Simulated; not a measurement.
# Quasiparticle gap of BO (GaSe-type monolayer), part 2 of 2

Aim: the quasiparticle gap of BO (GaSe-type monolayer), starting from PBE.

PBE, then G0W0 on it, plane waves, PAW. Known limits of the many-body steps: finite bands, screening cutoff and k mesh; no spin-orbit coupling in G0W0; screening cutoff under 40 eV in some runs; crude mesh.

So far. Step 2 (Relaxation): The program's warnings for this run: xc potential rough in thin density. Step 3 (Bands along the symmetry lines): Over mesh and path the gap is 4.789 eV, from k = (0.111, 0.111, 0.000) to k = (0.500, 0.000, 0.000). The least direct gap found is 5.934 eV, at k = (0.350, 0.000, 0.000). On the 9×9×1 mesh alone the same run gives 4.859 eV, so that mesh misses an edge of PBE: 4.859 − 4.789 = +0.070 eV. The program's warnings for this run: xc potential rough in thin density.

In doubt: masses and optical values from hybrid runs of this build are listed as unsure (in some of the runs), which bears on the screening that GW takes from such a start.

## 4. G0W0 on the 9×9×1 mesh

G0W0 replaces the xc potential by a self-energy built once from the orbitals of the start. Levels are corrected in the window of bands that the input names, at points of the mesh.

This step: G0W0 on PBE, plane waves, PAW; PAW set soft_1.

The input, input.yaml:

```yaml
crystal:
  lattice:
    - [2.442226206, 0.0, 0.0]
    - [-1.221113103, 2.1150299362, 0.0]
    - [0.0, 0.0, 29.0]
  atoms:
    - { symbol: B, position: [0.3333333333, 0.6666666667, 0.5305535553] }
    - { symbol: B, position: [0.3333333333, 0.6666666667, 0.4694464447] }
    - { symbol: O, position: [0.6666666667, 0.3333333333, 0.5503965249] }
    - { symbol: O, position: [0.6666666667, 0.3333333333, 0.4496034751] }
  periodic: [true, true, false]
kpoints:
  mp_grid: { grid: [9, 9, 1] }
hamiltonian:
  xc: pbe
  pseudopotentials: { kind: paw, paw: { folder: soft_1 } }
scf:
  occupations: { method: fixed }
  convergence: { dr2_threshold: 1.0e-10 }
gw:
  n_empty_bands: 290
  ecut_chi: 90.0
  qp_bands: [v2, c2]
  qp_kpoints: band_edges
  screening: { model: contour_deformation }
```

On the command line:

```bash
$ dft run input.yaml --threads 4 --pin off --max-ram 17510MiB --backend cpu --events-out ev --progress --plain --runs-dir out
```

Numbers of over 12 decimals in the logs are rounded to 6 here.

Output:

```text
[...]
Crystal: 4 atoms, lattice volume = 149.796 Å³
Basis set: ecut = 420 eV, 2839 PW (Γ)
Bands: 13, of which v1, the nominal top of the filled ones, is band 9 counted from 1 (8 counted from 0)
Symmetry: 12 space group operations
[...]
k-points: 12 of 81 (time reversal used)
[...]
SCF iter   1: F=—  HF=-1449.937759 eV  |F-HF|=—  |Δ(HF+E_count)|=         —  Δρ=6.28e-2  dr2=4.20e0  ethr=3.10e-3  ⟨swp⟩=6.7  Hψ=1152  notcnv=0  defer=22
[...]
SCF iter  10: F=-1448.705429 eV  HF=-1448.705429 eV  |F-HF|=1.41e-11  |Δ(HF+E_count)|=  5.37e-11  Δρ=6.14e-8  dr2=3.66e-12  ethr=1.00e-12  ⟨swp⟩=12.8  Hψ=1075  notcnv=0
SCF 1 converged in 10 iterations: F = -1448.705429 eV  dr2 = 3.66e-12
[...]
G₀W₀ screening: q 1/12
[... further progress lines ...]
[...]
SCF converged after 10 iterations
Free energy (F): -1448.705429 eV
[...]
Internal energy: -1448.705429 eV  (E = F + TS)
E sigma→0 (E₀):  -1448.705429 eV
Fermi energy:    -6.648895 eV
[...]
--- Band table (eV; the first three rows and the last of 12) ---
  k-point 0: bands = [... 5 lower, -10.1896, -10.0062, -10.0062, -6.9365, -0.5215 (-0.5237°), -0.3555 (-0.3613°), 0.5186, 0.5983]
  k-point 1: bands = [... 5 lower, -10.9275, -10.5186, -10.3018, -6.7690, -0.1177 (-0.1198°), -0.0183 (-0.0219°), 0.9351, 0.9451]
  k-point 2: bands = [... 5 lower, -11.2567, -11.1844, -10.9751, -6.6628, -0.0053 (-0.0053°), 1.0168 (1.0157°), 1.3521, 2.0991]
  k-point 11: bands = [... 5 lower, -15.4713, -11.1063, -9.8852, -8.1964, -1.6529, 2.9356, 5.0994, 5.8534]
  ° read free of the cell's end (the report's vacuum.weakly_bound_levels)
--- G₀W₀: contour deformation, 6 samples at zero and on the imaginary axis and 3 off it, 81 q-points, 290 empty bands' worth ---
  eigenvalues of the whole cell's RPA ε∞ on this k-mesh (on a slab, of 1 + 4πα/V) = 1.1266, 1.5686, 1.5686; static W/v taken at q = 0 is 0.755904
  gw.qp_kpoints: band_edges: 12 of 12 stored k-points solved, in 2 passes; an edge of the gap read off the rows below is read off those points alone
    ik  band        ε_KS         Σx   Σc(E_QP)       V_xc       Z   E_QP_lin       E_QP  E_QP is
     0     8    -10.0062   -26.9282     3.9110   -21.7596  0.8117   -11.2774   -11.2638  root
     0     9     -6.9365   -22.1991     3.0498   -17.7719  0.8145    -8.3328    -8.3139  root
     0    10     -0.5215    -1.4964    -1.2888    -3.2852  0.9361    -0.0205    -0.0215  root
     0    11     -0.3555    -1.2763    -0.9807    -2.6613  0.9443     0.0494     0.0488  root
     1     8    -10.3018   -26.7431     3.9419   -21.5053  0.8103   -11.6127   -11.5978  root
     1     9     -6.7690   -22.5176     3.0703   -18.1074  0.8147    -8.1260    -8.1089  root
     1    10     -0.1177    -1.3843    -1.2966    -3.1866  0.9360     0.3890     0.3879  root
     1    11     -0.0183    -1.5506    -1.1793    -3.2290  0.9372     0.4818     0.4808  root
     2     8    -10.9751   -26.4105     4.0333   -21.0000  0.8069   -12.3704   -12.3522  root
     2     9     -6.6628   -22.7941     3.0738   -18.4099  0.8137    -7.9890    -7.9732  root
     2    10     -0.0053    -7.2243    -4.0857   -12.9335  0.8463     1.6410     1.6181  root
     2    11      1.0168    -1.7539    -1.5969    -3.9983  0.9256     1.6664     1.6644  root
     3     8    -10.6078   -26.5082     4.9988   -19.8512  0.7843   -12.3061   -12.2661  root
     3     9     -7.1028   -22.1262     2.9822   -17.7842  0.8112    -8.4806    -8.4625  root
     3    10     -1.1620    -8.8544    -4.0170   -14.4983  0.8392     0.4859     0.4649  root
     3    11      1.7922    -7.1912    -4.4092   -13.3734  0.8462     3.5921     3.5652  root
     4     8    -10.1694   -26.9796     4.9591   -20.4181  0.7877   -11.8055   -11.7719  root
     4     9     -8.1196   -20.0436     2.7178   -15.8593  0.8071    -9.6117    -9.5860  root
     4    10     -1.7894   -10.2059    -3.6224   -15.4180  0.8374    -0.1816    -0.1998  root
     4    11      1.4118    -7.4877    -4.6490   -13.9683  0.8420     3.2717     3.2434  root
     5     8    -10.8706   -26.4487     4.1511   -20.8778  0.8041   -12.3112   -12.2903  root
     5     9     -6.6489   -22.7775     3.0777   -18.3884  0.8142    -7.9761    -7.9603  root
     5    10      0.4802    -3.9299    -2.5185    -7.5184  0.8923     1.5575     1.5501  root
     5    11      0.6683    -1.3558    -1.3743    -3.2742  0.9333     1.2137     1.2124  root
     6     8    -10.7701   -26.4252     4.9989   -19.7543  0.7837   -12.4839   -12.4420  root
     6     9     -6.8137   -22.6117     3.0375   -18.2502  0.8124    -8.1540    -8.1376  root
     6    10     -0.0769    -8.5965    -4.2285   -14.5537  0.8339     1.6803     1.6517  root
     6    11      2.1136    -2.3353    -1.9988    -5.1666  0.9116     2.9503     2.9462  root
     7     8    -10.2771   -26.8593     4.9652   -20.2766  0.7870   -11.9297   -11.8946  root
     7     9     -7.5793   -21.1729     2.8570   -16.8973  0.8094    -9.0194    -8.9978  root
     7    10     -1.1031    -9.9198    -3.8046   -15.3926  0.8340     0.5879     0.5650  root
     7    11      2.4781    -7.5546    -4.6785   -14.1252  0.8368     4.4052     4.3702  root
     8     8    -10.0570   -27.1039     4.9509   -20.5659  0.7885   -11.6765   -11.6442  root
     8     9     -8.2901   -19.4436     2.6215   -15.3282  0.8061    -9.8121    -9.7840  root
     8    10     -1.4841   -10.5956    -3.5595   -15.7953  0.8340     0.1766     0.1560  root
     8    11      2.2594    -7.5931    -4.7541   -14.2464  0.8359     4.1931     4.1586  root
     9     8    -10.3160   -26.8241     4.9690   -20.2313  0.7868   -11.9754   -11.9398  root
     9     9     -7.2930   -21.7225     2.9193   -17.4134  0.8104    -8.7023    -8.6828  root
     9    10     -0.3387    -9.8004    -3.9980   -15.5562  0.8273     1.4488     1.4190  root
     9    11      2.2296    -6.7884    -4.4628   -12.9444  0.8297     3.9591     3.9227  root
    10     8     -9.9957   -27.1573     4.9433   -20.6353  0.7889   -11.6060   -11.5744  root
    10     9     -8.0131   -19.8809     2.6589   -15.7319  0.8073    -9.5292    -9.5031  root
    10    10     -1.2361    -9.7841    -3.6477   -15.0733  0.8340     0.4270     0.4054  root
    10    11      2.7926    -8.4666    -4.9439   -15.3308  0.7946     4.7052     4.7129  root
    11     8     -9.8852   -27.2754     4.9344   -20.7790  0.7896   -11.4775   -11.4472  root
    11     9     -8.1964   -18.9211     2.4867   -14.9006  0.8062    -9.7597    -9.7302  root
    11    10     -1.6529    -9.1492    -3.5975   -14.3201  0.8385    -0.0613    -0.0795  root
    11    11      2.9356    -9.4867    -4.9461   -16.4559  0.7772     4.8870     4.9588  root
```

It took 2.4 min on 4 threads of Arm Neoverse V2, shared host; peak memory 1.5 GiB; 9.1 min of CPU time.

This step gave:

```yaml
bands_summed: 299
plane_waves_in_the_screening_matrix: 255
q_points_in_the_mesh: 81
g0w0_gap_over_the_corrected_points: 7.761 eV
k_of_the_valence_top: 0.1111, 0.1111, 0
k_of_the_conduction_bottom: 0, 0.4444, 0
starting_gap_on_the_mesh: 4.859 eV
z_at_the_valence_top: 0.8142
z_at_the_conduction_bottom: 0.8374
least_direct_g0w0_gap_over_the_corrected_points: 8.292 eV
```

Over all 12 irreducible mesh points the G0W0 gap is 7.761 eV, from k = (0.111, 0.111, 0.000) to k = (0.000, 0.444, 0.000). The PBE gap of this run on the mesh is 4.859 eV. The two states that bound the G0W0 gap lie that far apart at the start, so the correction of the gap is 7.761 − 4.859 = +2.902 eV.

Labels follow the order of the start: v1 is the top filled band, c1 the lowest empty one; levels that stay degenerate share a row, the window can cut a multiplet, doubted levels are not marked in this list, bands outside the window were not corrected, and the list may be a part of the corrected levels. The levels before and after the correction (eV, zero at the valence-band top of each column):

```
           conduction bottom  valence top
Kohn-Sham               4.86         0.00
     G0W0               7.76         0.00
```

```
                        level  occupation  energy (eV)
Kohn-Sham      (0 0.444 0) v2           2       -3.520
Kohn-Sham      (0 0.444 0) v1           2       -1.471
Kohn-Sham      (0 0.444 0) c1           0        4.859
Kohn-Sham      (0 0.444 0) c2           0        8.061
Kohn-Sham  (0.111 0.111 0) v2           2       -4.222
Kohn-Sham  (0.111 0.111 0) v1           2        0.000
Kohn-Sham  (0.111 0.111 0) c1           0        7.129
Kohn-Sham  (0.111 0.111 0) c2           0        7.317
     G0W0      (0 0.444 0) v2           2       -3.812
     G0W0      (0 0.444 0) v1           2       -1.626
     G0W0      (0 0.444 0) c1           0        7.761
     G0W0      (0 0.444 0) c2           0       11.204
     G0W0  (0.111 0.111 0) v2           2       -4.330
     G0W0  (0.111 0.111 0) v1           2        0.000
     G0W0  (0.111 0.111 0) c1           0        9.510
     G0W0  (0.111 0.111 0) c2           0        9.173
```

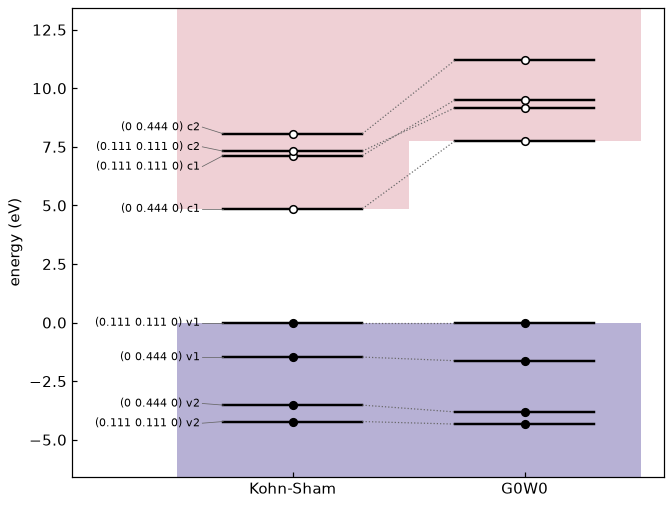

Levels before and after the correction. Shaded: valence and conduction bands. Filled marks are occupied levels, open marks empty ones.

The parts of the quasiparticle energy for the two states that bound the G0W0 gap, in eV on the run's own scale (QP = start + Σx + Σc − Vxc, with Σc at the quasiparticle energy):

```
             edge                      k  band   start       Σx      Σc      Vxc      Z      QP
      valence top  (0.111, 0.111, 0.000)     9  −6.649  −22.777   3.078  −18.388  0.814  −7.960
conduction bottom  (0.000, 0.444, 0.000)    10  −1.789  −10.206  −3.622  −15.418  0.837  −0.200
```

## 5. The runs together

Each gap is the least one over the points named; times are wall times on shared hosts, not benchmarks. A G0W0 time includes the run's own self-consistent start. Rows marked * are further runs, not shown as steps, whose inputs differ from the G0W0 step on the same start in the columns given; solver thresholds can differ too. Symmetry makes (0.500, 0.000, 0.000) and (0.000, -0.500, 0.000) one point.

```
    level     mesh       files, cutoff  bands summed, screening                          points  gap (eV)            valence top       conduction bottom  least direct gap (eV)     time
      PBE    9×9×1  soft_1 PAW, 420 eV                        -                   mesh and path     4.789  (0.111, 0.111, 0.000)   (0.500, 0.000, 0.000)                  5.934      2 s
G0W0@PBE*    9×9×1  soft_1 PAW, 420 eV                56, 27 eV  all 12 irreducible mesh points     7.817  (0.000, 0.222, 0.000)                       Γ                  8.195     13 s
G0W0@PBE*    9×9×1  soft_1 PAW, 420 eV               143, 54 eV  all 12 irreducible mesh points     7.758  (0.111, 0.111, 0.000)                       Γ                  8.142     34 s
 G0W0@PBE    9×9×1  soft_1 PAW, 420 eV               299, 90 eV  all 12 irreducible mesh points     7.761  (0.111, 0.111, 0.000)   (0.000, 0.444, 0.000)                  8.292  2.4 min
G0W0@PBE*    9×9×1  soft_1 PAW, 420 eV              542, 135 eV  all 12 irreducible mesh points     7.831  (0.111, 0.111, 0.000)   (0.000, 0.444, 0.000)                  8.485   11 min
G0W0@PBE*  12×12×1  soft_1 PAW, 420 eV               143, 54 eV  all 19 irreducible mesh points     7.685  (0.083, 0.167, 0.000)  (0.000, -0.500, 0.000)                  8.148     92 s
G0W0@PBE*    3×3×1  soft_1 PAW, 420 eV               143, 54 eV   all 3 irreducible mesh points     7.500                      Γ                       Γ                  7.500    3.4 s
G0W0@PBE*    6×6×1  soft_1 PAW, 420 eV               143, 54 eV   all 7 irreducible mesh points     7.705  (0.000, 0.167, 0.000)  (0.000, -0.500, 0.000)                  8.101     11 s
```

## 6. What came out

| Item | Value |
| --- | --- |
| PBE gap over mesh and path | 4.789 eV, from k = (0.111, 0.111, 0.000) to k = (0.500, 0.000, 0.000) |
| G0W0@PBE gap over all 12 irreducible mesh points | 7.761 eV, from k = (0.111, 0.111, 0.000) to k = (0.000, 0.444, 0.000) |
| GW settings | 9×9×1 mesh, 290 empty bands, screening to 90 eV, PAW set soft_1 files |
| known limits | finite bands, screening cutoff and k mesh; no spin-orbit coupling in G0W0; screening cutoff under 40 eV in some runs; crude mesh |

In words: Over all 12 irreducible mesh points the G0W0 gap is 7.761 eV, from k = (0.111, 0.111, 0.000) to k = (0.000, 0.444, 0.000). The PBE gap of this run on the mesh is 4.859 eV. The two states that bound the G0W0 gap lie that far apart at the start, so the correction of the gap is 7.761 − 4.859 = +2.902 eV. The valence state moves by −7.960 − (−6.649) = −1.311 eV and the conduction state by −0.200 − (−1.789) = +1.589 eV, on the run's own scale; how far single levels stand from their limit in bands is not shown. Over mesh and path, PBE puts the conduction bottom at k = (0.500, 0.000, 0.000), where no G0W0 correction was computed. The G0W0 gap over the whole zone is therefore not known from this run; at its settings it can only be equal to or under the 7.761 eV found, and no correction is carried over from another point. For the start itself the gap is 4.789 eV over mesh and path and 4.859 eV on the mesh of the G0W0 run. From 56 bands and 27 eV to 542 bands and 135 eV the gap moves by 7.831 − 7.817 = +0.014 eV (rung by rung 7.817, 7.758, 7.761, 7.831 eV); bands and screening cutoff rise together, so their parts are not told apart. The states that bound the gap change along the series, so no limit is drawn and it is not known. With the 12×12×1 mesh in place of the 9×9×1 mesh and all else as in the G0W0@PBE row with 143 bands, the gap differs by 7.685 − 7.758 = −0.073 eV, and that of the start by 4.792 − 4.860 = −0.068 eV; an edge lies at another k point, so this need not be the shift of one pair of states. With the 3×3×1 mesh in place of the 9×9×1 mesh and all else as in the G0W0@PBE row with 143 bands, the gap differs by 7.500 − 7.758 = −0.258 eV, and that of the start by 5.265 − 4.860 = +0.405 eV; an edge lies at another k point, so this need not be the shift of one pair of states. With the 6×6×1 mesh in place of the 9×9×1 mesh and all else as in the G0W0@PBE row with 143 bands, the gap differs by 7.705 − 7.758 = −0.053 eV, and that of the start by 4.816 − 4.860 = −0.044 eV; an edge lies at another k point, so this need not be the shift of one pair of states. G0W0 on other starts in this series, not shown as steps and not all at these settings: 8.206 eV on HSE06 (9×9×1, soft_1 PAW, 143 bands, 54 eV). The G0W0 runs are scalar-relativistic. G0W0 is shown with one set of atomic data (soft_1 PAW), so the error from the files is not known here. A screening cutoff under 40 eV is crude: G0W0@PBE with 56 bands at 27 eV. The 3×3×1 mesh is crude for this cell: the images of its supercell lie only 7 Å apart.

[Paths, hosts, dates, memory and timing lines, banners, echoed tables and standing remarks are left out of the program output.]

[Logs are printed without paths, hosts, clocks, repeated set-up lines and the standing remarks that a program may print on its own settings, such as how far it seeks lower states.]

[Runs of the session that timed out or met a known fault of the program may be left out.]

[Cells called generated may have been cut or substituted from an entry of the Crystallography Open Database or the Materials Project.]

[Hosts, paths, dates, database ids (printed as entryN), source tags and the programs' standing remarks are cut or masked in the printed files.]
